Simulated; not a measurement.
# Layer-resolved density of states of Sr/Al(100)

The density of states of Sr/Al(100), projected onto the atoms of each layer (r²SCAN, 5 × 5 k-points in the plane). Symbols along the top name the layers, the dashed line is the Fermi level. The brightest or darkest 1 % of values share one colour.

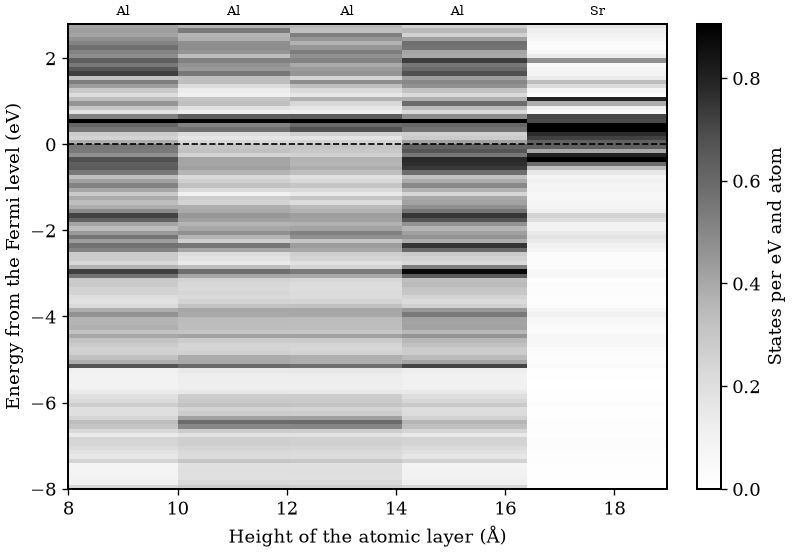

Within 1 eV of the Fermi level the Sr layer at 17.7 Å (one atom a cell, where full layers have four) has the most states, 0.56 per eV and atom, and the Al layers at 11.0 and 13.1 Å the fewest, 0.36. There is one Sr atom to 32.8 Å² of surface. Sr sits on the upper face alone, in hollows; whether it would rather sit elsewhere isn't told here. The lower face is bare. Only some of the empty bands were computed, so the map stops below the last of them and may lack states near its top.

Run time: 2 min on 4 threads of Arm Neoverse V1, shared host (relaxation of atoms and DOS, r2SCAN, SrAl16, 17 atoms, k-mesh 5×5×1, cutoff 500 eV).
